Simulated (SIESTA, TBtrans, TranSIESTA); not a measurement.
# Green-function transport: two V(110) faces with their outer planes 2.6 Å apart, first of a series, part 5 of 5

How does the conductance change along a series of junctions, the first being two V(110) faces with their outer planes 2.6 Å apart? The current runs along the third cell vector; the first and last atoms are layers of the leads.

SIESTA 5.4.2, TranSIESTA 5.4.2 and TBtrans 5.4.2; PBEsol, numerical atomic orbitals (DZP), PseudoDojo norm-conserving files converted to PSML; Green functions with half-infinite leads (the session's first sound run).

So far, conductance (G₀): step 4 (transmission at zero bias, case gap 2.6 Å) 0.984; step 6 (another cell, case gap 3.1 Å) 0.619; step 8 (another cell, case gap 3.6 Å) 0.461; step 10 (another cell, case gap 4.1 Å) 0.356; step 12 (another cell, case gap 4.6 Å) 0.262.

### 14. Transmission at zero bias, case gap 5.2 Å

This step: PBEsol, numerical atomic orbitals (DZP), PseudoDojo norm-conserving files converted to PSML; open system by non-equilibrium Green functions (TBtrans 5.4.2).

File TBT.fdf:

```
TS.Voltage 0 eV
%block TBT.k
  18 0 0 0.0
  0 20 0 0.0
  0 0 1 0.0
%endblock TBT.k
%block TBT.Contour.line
  from -1.02 eV to 1.02 eV
  delta 0.04 eV
  method mid-rule
%endblock TBT.Contour.line
TBT.T.Bulk true
TBT.DOS.Gf true
TBT.T.Eig 0
TBT.Elecs.Eta 0.0001 eV
%include DEV.fdf
```

Run with:

```bash
> OMP_NUM_THREADS=1 mpirun -n 8 tbtrans TBT.fdf > s5.tbt0.out
```

The log of the run:

```text
[set-up: chosen lines alone; mixer, timer, moment and ruler lines and repeats of a warning are left out throughout]
                           *  WELCOME TO TBtrans  *
reinit: Reading from file TBT.fdf
reinit: System Label: DEV
tbt: Number of transport k-points = 182
tbt: Electronic temperature (reference)             =  300.0000 K
tbt: No applied bias
tbt:           >> Electrodes <<
tbt: >> Left
tbt:   Chemical shift                               =    0.000000 eV
tbt:   Electronic temperature                       =  300.000000 K
[...]
tbt:   Chemical shift                               =    0.000000 eV
tbt:   Electronic temperature                       =  300.000000 K
tbt:   Electrode self-energy imaginary Eta          =  0.1000E-03 eV
ts:              >> TBtrans contour <<
 Left principal cell is perfect!
 Right principal cell is perfect!
Region (4): [A]-device
  [ 5 -- 8 ]
  [ 1 -- 4 ]
  [ 5 -- 6 ]
  [ 9 -- 12 ]
  [ 7 -- 8 ]
Region (3): [TRI] device region
tbt: [memory] sum of electrode and sparse: 6.160 MB
tbt: Estimated file size of DEV.TBT.nc: 8.190 MB
[...]
Currents (ensure entire Fermi function window):
Left -> Right, V [V] / I [A]:  0.00000     V /  0.00000     A
Left -> Right, V [V] / P [W]:  0.00000     V /  0.00000     W
```

Run time: 1.8 min. Hardware: 8 MPI ranks of Intel Xeon Platinum 8259CL at 2.50GHz (Skylake/Cascade Lake), shared host; peak memory 0.43 GiB.

One spin. The transmission by energy, zero at the Fermi level:

| energy (eV) | transmission |
| --- | --- |
| -1.000 | 0.103 |
| -0.920 | 0.0963 |
| -0.800 | 0.113 |
| -0.720 | 0.164 |
| -0.600 | 0.197 |
| -0.520 | 0.204 |
| -0.400 | 0.207 |
| -0.320 | 0.197 |
| -0.200 | 0.219 |
| -0.120 | 0.213 |
| 0.000 | 0.183 |
| 0.120 | 0.161 |
| 0.200 | 0.154 |
| 0.320 | 0.125 |
| 0.400 | 0.108 |
| 0.480 | 0.0880 |
| 0.600 | 0.0761 |
| 0.720 | 0.0566 |
| 0.800 | 0.0612 |
| 0.840 | 0.0691 |
| 0.880 | 0.0652 |
| 1.000 | 0.0577 |

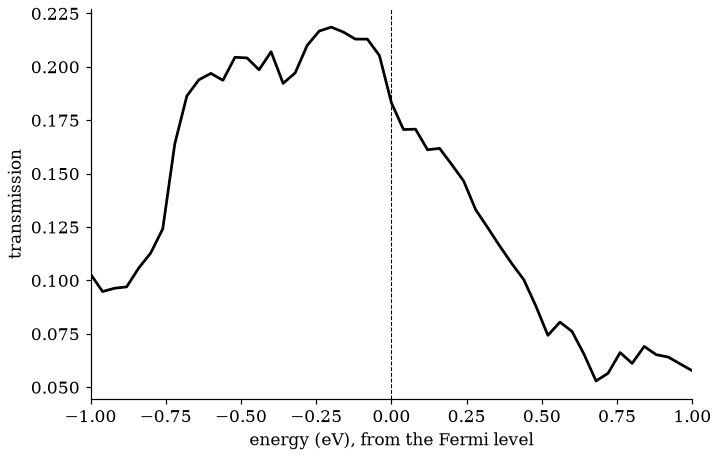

Transmission, plotted against energy.

The conductance is 0.187 G0, 0.19 times that of the case gap 2.6 Å. Per area that is a resistance of 0.00437 Ω µm², or 3.90 fΩ m² once the contact resistance of the lead's 1.736 channels (thermal mean) is taken off.

### 15. Comparing the runs

Results by setting:

| case | conductance (G₀) |
| --- | --- |
| gap 2.6 Å | 0.9844 |
| gap 3.1 Å | 0.6191 |
| gap 3.6 Å | 0.4614 |
| gap 4.1 Å | 0.3560 |
| gap 4.6 Å | 0.2623 |
| gap 5.2 Å | 0.1867 |

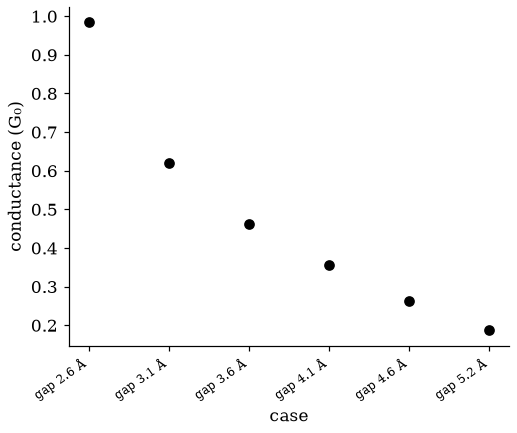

The series as plots.

The runs together. Transmission against energy, zero at the Fermi level:

| energy (eV) | gap 2.6 Å | gap 3.1 Å | gap 3.6 Å | gap 4.1 Å | gap 4.6 Å | gap 5.2 Å |
| --- | --- | --- | --- | --- | --- | --- |
| -1.000 | 0.654 | 0.401 | 0.312 | 0.277 | 0.247 | 0.103 |
| -0.800 | 0.798 | 0.414 | 0.268 | 0.220 | 0.218 | 0.113 |
| -0.600 | 0.823 | 0.453 | 0.302 | 0.244 | 0.213 | 0.197 |
| -0.400 | 0.859 | 0.489 | 0.362 | 0.299 | 0.248 | 0.207 |
| -0.240 | 1.08 | 0.651 | 0.479 | 0.375 | 0.303 | 0.217 |
| -0.200 | 1.08 | 0.642 | 0.462 | 0.368 | 0.309 | 0.219 |
| -0.080 | 1.03 | 0.659 | 0.475 | 0.384 | 0.288 | 0.213 |
| -0.040 | 1.02 | 0.636 | 0.466 | 0.390 | 0.281 | 0.205 |
| 0.000 | 0.991 | 0.619 | 0.467 | 0.361 | 0.260 | 0.183 |
| 0.200 | 0.838 | 0.536 | 0.377 | 0.287 | 0.222 | 0.154 |
| 0.400 | 0.613 | 0.398 | 0.227 | 0.155 | 0.128 | 0.108 |
| 0.600 | 0.529 | 0.306 | 0.171 | 0.106 | 0.0790 | 0.0761 |
| 0.800 | 0.450 | 0.262 | 0.153 | 0.0908 | 0.0744 | 0.0612 |
| 1.000 | 0.430 | 0.223 | 0.137 | 0.128 | 0.0974 | 0.0577 |

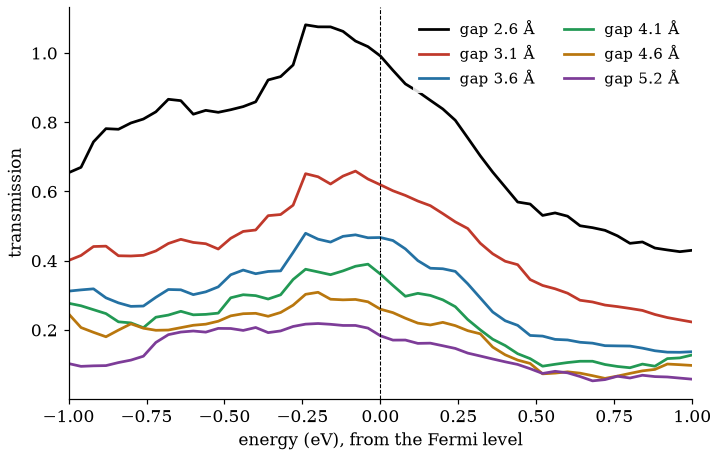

Transmission, plotted against energy.

### 16. Trend over the series

This step: conductance over a series of junctions (SIESTA post-processed).

The members are gathered to read the trend.

Conductance against gap:

| gap (Å) | conductance (G0 = 2e²/h, a cell) |
| --- | --- |
| 2.60 | 0.984 |
| 3.10 | 0.619 |
| 3.60 | 0.461 |
| 4.10 | 0.356 |
| 4.60 | 0.262 |
| 5.20 | 0.187 |

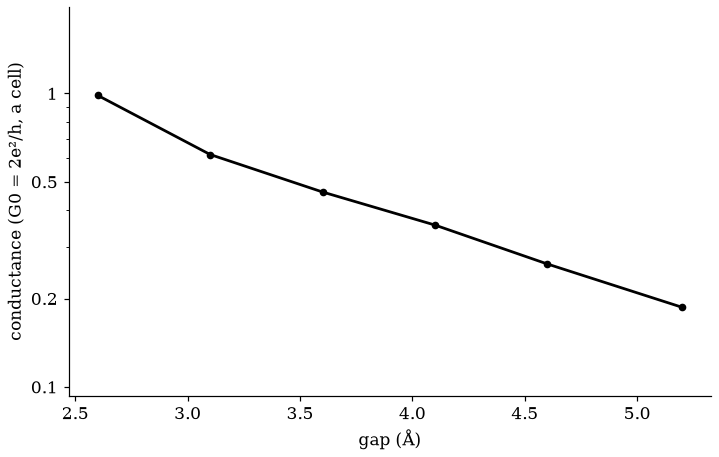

Conductance against gap.

### 17. Results

| Property | Result |
| --- | --- |
| conductance, gap 2.6 Å | 0.984 G₀ |
| conductance, gap 5.2 Å | 0.187 G₀ |

The conductance goes from 0.984 to 0.187 G0 as the gap goes from 2.6 to 5.2 Å, falling at every step. At the widest gap some transverse wave vectors still pass with T up to 1.0, so this is not plain tunnelling and no barrier height is read from it. In the case gap 2.6 Å the junction passes 57 % of what the lead's channels allow. The geometry stands as built, unrelaxed; at zero bias the first case bears forces up to 0.66 eV/Å on atoms away from the electrode layers. In the case gap 4.1 Å T(E) doesn't run one way near the Fermi level; it lies from 0.30 to 0.39 within 0.08 eV. The transverse mesh and the energy step were not refined, so the conductance is not shown to be converged. TranSIESTA warns that the electrodes have fewer than the 20 k-points along the current that it recommends. Of the session's 22 records, 8 are not shown: repeated electrode runs and relaxations, cycles of the same form as earlier ones, some side tests of settings, or summaries that rest on unsound runs.

[Logs are printed without paths, hosts, clocks, repeated set-up lines and the standing remarks that a program may print on its own settings, such as how far it seeks lower states.]

[Hosts, paths, dates, database ids (printed as entryN), source tags and the programs' standing remarks are cut or masked in the printed files.]

[The hand estimate by Mott's formula is printed only where it lies within 25 % of the full integral.]
